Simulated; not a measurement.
# CH7GeNOSi: molecular dynamics (part 1 of 4)

CH7GeNOSi, computed with RKS B3LYP/def2-SVP.

It belongs to a series of runs on one base structure; here: dynamics from the highest image of the converged band. Figures and captions count atoms from 1; the log counts them from 0 in places.

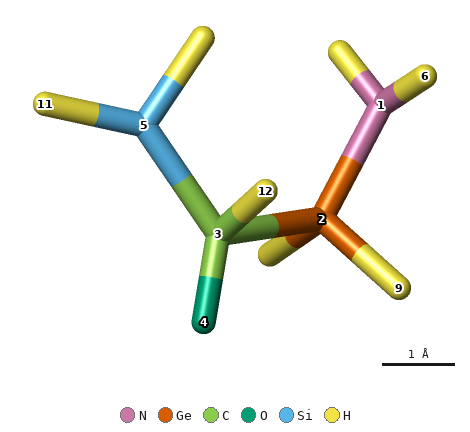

The starting structure (stick view, seen at a tilt; atoms are numbered from 1 in the order of the input). Sticks mark near contacts.

The input:
```yaml
crystal:
  periodic: [false, false, false]
  atoms:
    - { symbol: "N", position_ang: [-1.024961, 0.602336, 1.81684] }
    - { symbol: Ge, position_ang: [-0.829997, -0.782041, 0.610887] }
    - { symbol: C, position_ang: [0.244145, -0.644315, -1.203982] }
    - { symbol: O, position_ang: [0.011854, -1.703474, -1.827734] }
    - { symbol: Si, position_ang: [1.69551, 0.509128, -1.083005] }
    - { symbol: H, position_ang: [-1.554529, 1.411064, 1.498065] }
    - { symbol: H, position_ang: [-0.186322, 0.917527, 2.299433] }
    - { symbol: H, position_ang: [-0.155018, -1.952865, 1.345968] }
    - { symbol: H, position_ang: [-2.228697, -1.130889, 0.078311] }
    - { symbol: H, position_ang: [1.363569, 1.667431, -0.210211] }
    - { symbol: H, position_ang: [3.019473, 0.654167, -1.776166] }
    - { symbol: H, position_ang: [-0.278026, 0.396629, -1.514306] }
basis:
  gaussian: { orbitals: def2-SVP }
hamiltonian:
  xc: b3lyp
md:
  timestep: 0.5
  n_steps: 170
  ensemble: nve
  temperature: 300.0
  initial_velocities: maxwell_boltzmann
  seed: 4120
```

Run on 2 threads of Intel Xeon (Granite Rapids), 16 GiB of memory available, shared host.

Run as:
```bash
dft run input.yaml --threads 2 --pin off --max-ram 3072MiB --backend cpu --events-out ev --progress --plain --runs-dir out
```

What the program printed:
```
Engine: dft, x86_64-unknown-linux-gnu
Functional definition: B3LYP
  parameter a0 = 0.2
  parameter ax = 0.72
  parameter ac = 0.81
  exchange = (1 - a0 - ax)*slater_x + ax*b88_x + a0*exact_x
  correlation = (1 - ac)*vwn_rpa_c + ac*lyp_c
1361 factors; integrals over basis functions are off by at most 3.3e-4 eV
mean field evaluation 1: about -69054.1720 eV, gradient 8.3e1 eV
mean field evaluation 2: about -68847.5213 eV, gradient 2.5e2 eV
mean field evaluation 4: about -69054.9779 eV, gradient 7.7e1 eV
mean field evaluation 8: about -69069.2688 eV, gradient 2.9e-1 eV
mean field evaluation 16: about -69069.2822 eV, gradient 3.7e-4 eV
mean field -69069.28220297 eV, -2538.2493041182 hartree, gradient 2.4e-5 eV, S^2 0.000000; 0 other end points of the search recorded, 0 dependent functions left out
the calculation of the forces begins
reference -69069.28248682 eV, -2538.2493145495 hartree; 37, 37 occupied and 90, 90 virtual orbitals, 1361 factors
md step     0: t =     0.00 fs  T =   300.0 K  F+E_penalty+E_count = -69069.28220297 eV  E_kin = 0.387780 eV  conserved = -69068.89442297 eV  (32 SCF iters)
these checks for a lower state are left out or cut short: starts, cluster_reference, orbital_swaps, neighbouring_geometries, increment
1361 factors; integrals over basis functions are off by at most 3.4e-4 eV
mean field -69069.27378999 eV, -2538.2489949470 hartree, gradient 6.1e-5 eV, S^2 0.000000; 0 other end points of the search recorded, 0 dependent functions left out
the calculation of the forces begins
reference -69069.27407426 eV, -2538.2490053938 hartree; 37, 37 occupied and 90, 90 virtual orbitals, 1361 factors
md step     1: t =     0.50 fs  T =   293.6 K  F+E_penalty+E_count = -69069.27378999 eV  E_kin = 0.379532 eV  conserved = -69068.89425751 eV  (32 SCF iters)
[... from here on the SCF iterations and repeated set-up lines of each step are left out, up to the last step ...]
md step     2: t =     1.00 fs  T =   276.3 K  F+E_penalty+E_count = -69069.25105565 eV  E_kin = 0.357157 eV  conserved = -69068.89389904 eV  (32 SCF iters)
md step     3: t =     1.50 fs  T =   252.2 K  F+E_penalty+E_count = -69069.21952979 eV  E_kin = 0.326058 eV  conserved = -69068.89347152 eV  (32 SCF iters)
md step     4: t =     2.00 fs  T =   226.5 K  F+E_penalty+E_count = -69069.18589855 eV  E_kin = 0.292806 eV  conserved = -69068.89309206 eV  (31 SCF iters)
md step     5: t =     2.50 fs  T =   203.7 K  F+E_penalty+E_count = -69069.15614148 eV  E_kin = 0.263297 eV  conserved = -69068.89284435 eV  (31 SCF iters)
md step     6: t =     3.00 fs  T =   186.8 K  F+E_penalty+E_count = -69069.13417748 eV  E_kin = 0.241408 eV  conserved = -69068.89276992 eV  (32 SCF iters)
md step     7: t =     3.50 fs  T =   176.6 K  F+E_penalty+E_count = -69069.12117939 eV  E_kin = 0.228312 eV  conserved = -69068.89286777 eV  (32 SCF iters)
md step     8: t =     4.00 fs  T =   172.1 K  F+E_penalty+E_count = -69069.11559987 eV  E_kin = 0.222506 eV  conserved = -69068.89309338 eV  (32 SCF iters)
md step     9: t =     4.50 fs  T =   170.6 K  F+E_penalty+E_count = -69069.11391685 eV  E_kin = 0.220558 eV  conserved = -69068.89335917 eV  (32 SCF iters)
md step    10: t =     5.00 fs  T =   169.0 K  F+E_penalty+E_count = -69069.11203122 eV  E_kin = 0.218476 eV  conserved = -69068.89355526 eV  (32 SCF iters)
md step    11: t =     5.50 fs  T =   165.1 K  F+E_penalty+E_count = -69069.10699999 eV  E_kin = 0.213413 eV  conserved = -69068.89358678 eV  (32 SCF iters)
md step    12: t =     6.00 fs  T =   158.6 K  F+E_penalty+E_count = -69069.09846239 eV  E_kin = 0.205029 eV  conserved = -69068.89343324 eV  (32 SCF iters)
md step    13: t =     6.50 fs  T =   151.4 K  F+E_penalty+E_count = -69069.08887721 eV  E_kin = 0.195688 eV  conserved = -69068.89318907 eV  (32 SCF iters)
md step    14: t =     7.00 fs  T =   146.2 K  F+E_penalty+E_count = -69069.08202890 eV  E_kin = 0.188997 eV  conserved = -69068.89303140 eV  (32 SCF iters)
md step    15: t =     7.50 fs  T =   144.9 K  F+E_penalty+E_count = -69069.08034657 eV  E_kin = 0.187242 eV  conserved = -69068.89310460 eV  (32 SCF iters)
md step    16: t =     8.00 fs  T =   146.5 K  F+E_penalty+E_count = -69069.08275167 eV  E_kin = 0.189348 eV  conserved = -69068.89340414 eV  (31 SCF iters)
md step    17: t =     8.50 fs  T =   147.7 K  F+E_penalty+E_count = -69069.08473215 eV  E_kin = 0.190963 eV  conserved = -69068.89376930 eV  (32 SCF iters)
md step    18: t =     9.00 fs  T =   144.5 K  F+E_penalty+E_count = -69069.08076672 eV  E_kin = 0.186778 eV  conserved = -69068.89398864 eV  (32 SCF iters)
md step    19: t =     9.50 fs  T =   134.3 K  F+E_penalty+E_count = -69069.06750644 eV  E_kin = 0.173571 eV  conserved = -69068.89393506 eV  (31 SCF iters)
md step    20: t =    10.00 fs  T =   117.7 K  F+E_penalty+E_count = -69069.04575626 eV  E_kin = 0.152138 eV  conserved = -69068.89361854 eV  (33 SCF iters)
md step    21: t =    10.50 fs  T =    98.4 K  F+E_penalty+E_count = -69069.02038665 eV  E_kin = 0.127229 eV  conserved = -69068.89315752 eV  (32 SCF iters)
md step    22: t =    11.00 fs  T =    81.9 K  F+E_penalty+E_count = -69068.99854832 eV  E_kin = 0.105835 eV  conserved = -69068.89271340 eV  (32 SCF iters)
md step    23: t =    11.50 fs  T =    73.3 K  F+E_penalty+E_count = -69068.98717282 eV  E_kin = 0.094744 eV  conserved = -69068.89242928 eV  (30 SCF iters)
md step    24: t =    12.00 fs  T =    76.1 K  F+E_penalty+E_count = -69068.99071812 eV  E_kin = 0.098328 eV  conserved = -69068.89239017 eV  (29 SCF iters)
md step    25: t =    12.50 fs  T =    90.7 K  F+E_penalty+E_count = -69069.00980558 eV  E_kin = 0.117199 eV  conserved = -69068.89260678 eV  (29 SCF iters)
md step    26: t =    13.00 fs  T =   114.5 K  F+E_penalty+E_count = -69069.04102869 eV  E_kin = 0.148010 eV  conserved = -69068.89301852 eV  (32 SCF iters)
md step    27: t =    13.50 fs  T =   142.6 K  F+E_penalty+E_count = -69069.07789914 eV  E_kin = 0.184388 eV  conserved = -69068.89351091 eV  (31 SCF iters)
md step    28: t =    14.00 fs  T =   169.2 K  F+E_penalty+E_count = -69069.11266402 eV  E_kin = 0.218724 eV  conserved = -69068.89393980 eV  (31 SCF iters)
md step    29: t =    14.50 fs  T =   189.1 K  F+E_penalty+E_count = -69069.13857932 eV  E_kin = 0.244411 eV  conserved = -69068.89416853 eV  (32 SCF iters)
md step    30: t =    15.00 fs  T =   199.5 K  F+E_penalty+E_count = -69069.15205097 eV  E_kin = 0.257937 eV  conserved = -69068.89411378 eV  (32 SCF iters)
md step    31: t =    15.50 fs  T =   201.2 K  F+E_penalty+E_count = -69069.15388682 eV  E_kin = 0.260089 eV  conserved = -69068.89379796 eV  (31 SCF iters)
md step    32: t =    16.00 fs  T =   197.7 K  F+E_penalty+E_count = -69069.14889856 eV  E_kin = 0.255533 eV  conserved = -69068.89336576 eV  (31 SCF iters)
md step    33: t =    16.50 fs  T =   193.9 K  F+E_penalty+E_count = -69069.14366717 eV  E_kin = 0.250644 eV  conserved = -69068.89302300 eV  (32 SCF iters)
md step    34: t =    17.00 fs  T =   193.8 K  F+E_penalty+E_count = -69069.14341754 eV  E_kin = 0.250500 eV  conserved = -69068.89291798 eV  (32 SCF iters)
md step    35: t =    17.50 fs  T =   198.6 K  F+E_penalty+E_count = -69069.14978839 eV  E_kin = 0.256740 eV  conserved = -69068.89304885 eV  (31 SCF iters)
md step    36: t =    18.00 fs  T =   207.0 K  F+E_penalty+E_count = -69069.16083589 eV  E_kin = 0.267553 eV  conserved = -69068.89328268 eV  (33 SCF iters)
md step    37: t =    18.50 fs  T =   216.3 K  F+E_penalty+E_count = -69069.17300025 eV  E_kin = 0.279539 eV  conserved = -69068.89346156 eV  (33 SCF iters)
md step    38: t =    19.00 fs  T =   224.4 K  F+E_penalty+E_count = -69069.18349537 eV  E_kin = 0.289996 eV  conserved = -69068.89349898 eV  (33 SCF iters)
md step    39: t =    19.50 fs  T =   230.8 K  F+E_penalty+E_count = -69069.19168397 eV  E_kin = 0.298281 eV  conserved = -69068.89340273 eV  (33 SCF iters)
md step    40: t =    20.00 fs  T =   236.6 K  F+E_penalty+E_count = -69069.19902364 eV  E_kin = 0.305782 eV  conserved = -69068.89324133 eV  (32 SCF iters)
md step    41: t =    20.50 fs  T =   243.6 K  F+E_penalty+E_count = -69069.20803433 eV  E_kin = 0.314935 eV  conserved = -69068.89309939 eV  (33 SCF iters)
md step    42: t =    21.00 fs  T =   253.7 K  F+E_penalty+E_count = -69069.22097213 eV  E_kin = 0.327926 eV  conserved = -69068.89304591 eV  (33 SCF iters)
md step    43: t =    21.50 fs  T =   267.4 K  F+E_penalty+E_count = -69069.23871911 eV  E_kin = 0.345598 eV  conserved = -69068.89312126 eV  (33 SCF iters)
md step    44: t =    22.00 fs  T =   283.8 K  F+E_penalty+E_count = -69069.26013951 eV  E_kin = 0.366811 eV  conserved = -69068.89332825 eV  (32 SCF iters)
md step    45: t =    22.50 fs  T =   300.5 K  F+E_penalty+E_count = -69069.28202814 eV  E_kin = 0.388397 eV  conserved = -69068.89363156 eV  (30 SCF iters)
md step    46: t =    23.00 fs  T =   313.9 K  F+E_penalty+E_count = -69069.29970575 eV  E_kin = 0.405752 eV  conserved = -69068.89395343 eV  (31 SCF iters)
md step    47: t =    23.50 fs  T =   320.4 K  F+E_penalty+E_count = -69069.30828504 eV  E_kin = 0.414102 eV  conserved = -69068.89418283 eV  (31 SCF iters)
md step    48: t =    24.00 fs  T =   317.4 K  F+E_penalty+E_count = -69069.30444147 eV  E_kin = 0.410241 eV  conserved = -69068.89420060 eV  (31 SCF iters)
md step    49: t =    24.50 fs  T =   305.0 K  F+E_penalty+E_count = -69069.28821419 eV  E_kin = 0.394274 eV  conserved = -69068.89393983 eV  (32 SCF iters)
md step    50: t =    25.00 fs  T =   286.6 K  F+E_penalty+E_count = -69069.26395986 eV  E_kin = 0.370516 eV  conserved = -69068.89344432 eV  (30 SCF iters)
md step    51: t =    25.50 fs  T =   268.2 K  F+E_penalty+E_count = -69069.23956994 eV  E_kin = 0.346681 eV  conserved = -69068.89288867 eV  (31 SCF iters)
md step    52: t =    26.00 fs  T =   256.2 K  F+E_penalty+E_count = -69069.22373709 eV  E_kin = 0.331228 eV  conserved = -69068.89250947 eV  (31 SCF iters)
md step    53: t =    26.50 fs  T =   255.2 K  F+E_penalty+E_count = -69069.22235446 eV  E_kin = 0.329883 eV  conserved = -69068.89247192 eV  (30 SCF iters)
md step    54: t =    27.00 fs  T =   265.6 K  F+E_penalty+E_count = -69069.23602660 eV  E_kin = 0.343256 eV  conserved = -69068.89277041 eV  (30 SCF iters)
md step    55: t =    27.50 fs  T =   283.8 K  F+E_penalty+E_count = -69069.26014252 eV  E_kin = 0.366897 eV  conserved = -69068.89324510 eV  (30 SCF iters)
md step    56: t =    28.00 fs  T =   304.5 K  F+E_penalty+E_count = -69069.28728170 eV  E_kin = 0.393592 eV  conserved = -69068.89368980 eV  (30 SCF iters)
md step    57: t =    28.50 fs  T =   322.2 K  F+E_penalty+E_count = -69069.31037476 eV  E_kin = 0.416416 eV  conserved = -69068.89395835 eV  (31 SCF iters)
md step    58: t =    29.00 fs  T =   333.4 K  F+E_penalty+E_count = -69069.32501183 eV  E_kin = 0.431005 eV  conserved = -69068.89400657 eV  (30 SCF iters)
md step    59: t =    29.50 fs  T =   337.6 K  F+E_penalty+E_count = -69069.33020473 eV  E_kin = 0.436330 eV  conserved = -69068.89387469 eV  (30 SCF iters)
md step    60: t =    30.00 fs  T =   335.9 K  F+E_penalty+E_count = -69069.32781541 eV  E_kin = 0.434168 eV  conserved = -69068.89364752 eV  (30 SCF iters)
md step    61: t =    30.50 fs  T =   331.0 K  F+E_penalty+E_count = -69069.32125627 eV  E_kin = 0.427840 eV  conserved = -69068.89341598 eV  (30 SCF iters)
md step    62: t =    31.00 fs  T =   325.5 K  F+E_penalty+E_count = -69069.31405158 eV  E_kin = 0.420797 eV  conserved = -69068.89325497 eV  (30 SCF iters)
md step    63: t =    31.50 fs  T =   321.4 K  F+E_penalty+E_count = -69069.30865489 eV  E_kin = 0.415448 eV  conserved = -69068.89320657 eV  (31 SCF iters)
md step    64: t =    32.00 fs  T =   319.1 K  F+E_penalty+E_count = -69069.30578058 eV  E_kin = 0.412508 eV  conserved = -69068.89327267 eV  (30 SCF iters)
md step    65: t =    32.50 fs  T =   318.0 K  F+E_penalty+E_count = -69069.30440061 eV  E_kin = 0.410992 eV  conserved = -69068.89340891 eV  (31 SCF iters)
md step    66: t =    33.00 fs  T =   316.4 K  F+E_penalty+E_count = -69069.30247466 eV  E_kin = 0.408944 eV  conserved = -69068.89353027 eV  (31 SCF iters)
md step    67: t =    33.50 fs  T =   313.1 K  F+E_penalty+E_count = -69069.29827988 eV  E_kin = 0.404740 eV  conserved = -69068.89354005 eV  (31 SCF iters)
md step    68: t =    34.00 fs  T =   308.3 K  F+E_penalty+E_count = -69069.29186353 eV  E_kin = 0.398480 eV  conserved = -69068.89338317 eV  (31 SCF iters)
md step    69: t =    34.50 fs  T =   303.8 K  F+E_penalty+E_count = -69069.28580501 eV  E_kin = 0.392704 eV  conserved = -69068.89310109 eV  (31 SCF iters)
md step    70: t =    35.00 fs  T =   303.0 K  F+E_penalty+E_count = -69069.28450649 eV  E_kin = 0.391669 eV  conserved = -69068.89283796 eV  (31 SCF iters)
md step    71: t =    35.50 fs  T =   308.8 K  F+E_penalty+E_count = -69069.29197783 eV  E_kin = 0.399212 eV  conserved = -69068.89276608 eV  (30 SCF iters)
md step    72: t =    36.00 fs  T =   322.1 K  F+E_penalty+E_count = -69069.30926117 eV  E_kin = 0.416293 eV  conserved = -69068.89296789 eV  (30 SCF iters)
md step    73: t =    36.50 fs  T =   340.3 K  F+E_penalty+E_count = -69069.33322623 eV  E_kin = 0.439854 eV  conserved = -69068.89337181 eV  (30 SCF iters)
md step    74: t =    37.00 fs  T =   358.9 K  F+E_penalty+E_count = -69069.35765383 eV  E_kin = 0.463852 eV  conserved = -69068.89380152 eV  (30 SCF iters)
md step    75: t =    37.50 fs  T =   372.8 K  F+E_penalty+E_count = -69069.37590349 eV  E_kin = 0.481817 eV  conserved = -69068.89408664 eV  (30 SCF iters)
md step    76: t =    38.00 fs  T =   378.6 K  F+E_penalty+E_count = -69069.38353830 eV  E_kin = 0.489396 eV  conserved = -69068.89414279 eV  (30 SCF iters)
md step    77: t =    38.50 fs  T =   375.8 K  F+E_penalty+E_count = -69069.37968100 eV  E_kin = 0.485699 eV  conserved = -69068.89398203 eV  (30 SCF iters)
md step    78: t =    39.00 fs  T =   366.1 K  F+E_penalty+E_count = -69069.36689100 eV  E_kin = 0.473215 eV  conserved = -69068.89367600 eV  (32 SCF iters)
md step    79: t =    39.50 fs  T =   353.4 K  F+E_penalty+E_count = -69069.35005838 eV  E_kin = 0.456741 eV  conserved = -69068.89331697 eV  (31 SCF iters)
md step    80: t =    40.00 fs  T =   341.9 K  F+E_penalty+E_count = -69069.33490916 eV  E_kin = 0.441912 eV  conserved = -69068.89299733 eV  (32 SCF iters)
md step    81: t =    40.50 fs  T =   335.5 K  F+E_penalty+E_count = -69069.32650014 eV  E_kin = 0.433702 eV  conserved = -69068.89279807 eV  (30 SCF iters)
md step    82: t =    41.00 fs  T =   336.6 K  F+E_penalty+E_count = -69069.32792104 eV  E_kin = 0.435145 eV  conserved = -69068.89277617 eV  (31 SCF iters)
md step    83: t =    41.50 fs  T =   345.4 K  F+E_penalty+E_count = -69069.33942581 eV  E_kin = 0.446481 eV  conserved = -69068.89294496 eV  (32 SCF iters)
md step    84: t =    42.00 fs  T =   359.8 K  F+E_penalty+E_count = -69069.35829913 eV  E_kin = 0.465047 eV  conserved = -69068.89325199 eV  (32 SCF iters)
md step    85: t =    42.50 fs  T =   376.1 K  F+E_penalty+E_count = -69069.37973546 eV  E_kin = 0.486155 eV  conserved = -69068.89358076 eV  (32 SCF iters)
md step    86: t =    43.00 fs  T =   390.6 K  F+E_penalty+E_count = -69069.39866904 eV  E_kin = 0.504880 eV  conserved = -69068.89378889 eV  (31 SCF iters)
md step    87: t =    43.50 fs  T =   400.9 K  F+E_penalty+E_count = -69069.41193300 eV  E_kin = 0.518151 eV  conserved = -69068.89378150 eV  (32 SCF iters)
md step    88: t =    44.00 fs  T =   407.0 K  F+E_penalty+E_count = -69069.41964260 eV  E_kin = 0.526064 eV  conserved = -69068.89357897 eV  (32 SCF iters)
md step    89: t =    44.50 fs  T =   411.2 K  F+E_penalty+E_count = -69069.42482550 eV  E_kin = 0.531504 eV  conserved = -69068.89332156 eV  (31 SCF iters)
md step    90: t =    45.00 fs  T =   416.3 K  F+E_penalty+E_count = -69069.43129538 eV  E_kin = 0.538113 eV  conserved = -69068.89318207 eV  (32 SCF iters)
md step    91: t =    45.50 fs  T =   423.8 K  F+E_penalty+E_count = -69069.44107639 eV  E_kin = 0.547832 eV  conserved = -69068.89324473 eV  (31 SCF iters)
md step    92: t =    46.00 fs  T =   433.0 K  F+E_penalty+E_count = -69069.45314852 eV  E_kin = 0.559696 eV  conserved = -69068.89345274 eV  (31 SCF iters)
md step    93: t =    46.50 fs  T =   441.5 K  F+E_penalty+E_count = -69069.46429381 eV  E_kin = 0.570633 eV  conserved = -69068.89366104 eV  (31 SCF iters)
md step    94: t =    47.00 fs  T =   446.8 K  F+E_penalty+E_count = -69069.47126374 eV  E_kin = 0.577520 eV  conserved = -69068.89374347 eV  (32 SCF iters)
md step    95: t =    47.50 fs  T =   448.0 K  F+E_penalty+E_count = -69069.47273243 eV  E_kin = 0.579075 eV  conserved = -69068.89365739 eV  (32 SCF iters)
md step    96: t =    48.00 fs  T =   446.1 K  F+E_penalty+E_count = -69069.47001352 eV  E_kin = 0.576570 eV  conserved = -69068.89344340 eV  (32 SCF iters)
md step    97: t =    48.50 fs  T =   443.5 K  F+E_penalty+E_count = -69069.46647663 eV  E_kin = 0.573289 eV  conserved = -69068.89318769 eV  (32 SCF iters)
md step    98: t =    49.00 fs  T =   443.5 K  F+E_penalty+E_count = -69069.46621331 eV  E_kin = 0.573233 eV  conserved = -69068.89298030 eV  (31 SCF iters)
```

Run time: the B3LYP/def2-SVP dynamics run behind this (12 atoms in its input) took 6.7 min on 2 threads of Intel Xeon 6975P-C (Granite Rapids). The machine was shared, and the program was a development build.
